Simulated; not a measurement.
```sh
dft run in.yaml --threads 2 --pin off --events-out ev --progress --plain --max-ram 4352MiB
```

```yaml
crystal:
  periodic: [false, false, false]
  atoms:
    - {symbol: Si, position_ang: [0.891513, -2.071900, 1.393559]}
    - {symbol: O, position_ang: [2.416972, -1.832955, 1.258906]}
    - {symbol: S, position_ang: [-0.162336, -0.322694, 0.229074]}
    - {symbol: H, position_ang: [-1.828105, 1.679462, -1.183025]}
    - {symbol: H, position_ang: [-2.235939, 2.196736, -1.545338]}
    - {symbol: H, position_ang: [1.017157, 0.224034, -0.110685]}
basis:
  gaussian: {orbitals: "def2-TZVPPD.json"}
total_charge: -1
hamiltonian: {xc: r2scan, dispersion: d4}
```

Work out the structure from the coordinates.

It has 6 atoms: 3 hydrogen, 1 oxygen, 1 sulfur and 1 silicon (H3OSSi(-)). Judged by distances it falls into 2 fragments: HOSSi, H2. All atoms lie on one plane. Coordination: 1 Si bent; 1 S bent.

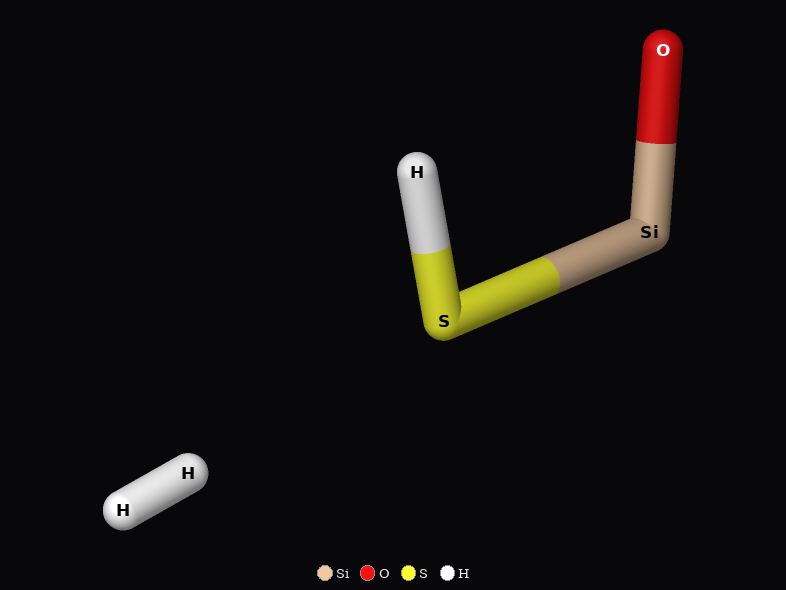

The r2SCAN-D4/def2-TZVPPD run behind this (6 atoms in its input) took 4.5 s of wall time on 2 threads of Arm Neoverse V2. The host was shared, and the program was a development build.
